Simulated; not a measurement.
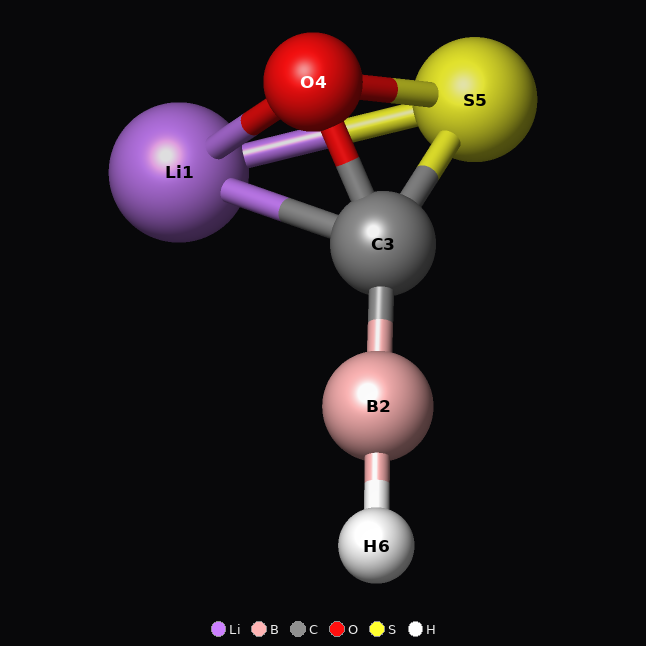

The atoms are numbered. The species has charge +1 and is a spin singlet. The geometry was computed by an optimisation with PBE0-D4/def2-TZVP. No frequency run is at hand to confirm it as a minimum.

What are the angles Li1–C3–B2, Li1–C3–S5, Li1–O4–S5, Li1–S5–O4, B2–C3–O4, B2–C3–S5, C3–Li1–S5, C3–B2–H6, C3–O4–S5, C3–S5–O4, O4–Li1–S5, O4–C3–S5?

```csv
angle,degrees
Li1–C3–B2,117.3
Li1–C3–S5,75.0
Li1–O4–S5,81.2
Li1–S5–O4,53.4
B2–C3–O4,143.5
B2–C3–S5,149.4
C3–Li1–S5,43.5
C3–B2–H6,177.6
C3–O4–S5,65.7
C3–S5–O4,47.3
O4–Li1–S5,45.4
O4–C3–S5,67.0
```

Timing: the PBE0-D4/def2-TZVP run behind this (6 atoms in its input) took 59 s of wall time on 2 threads of Arm Neoverse V2. The host was shared, and the program was a development build.
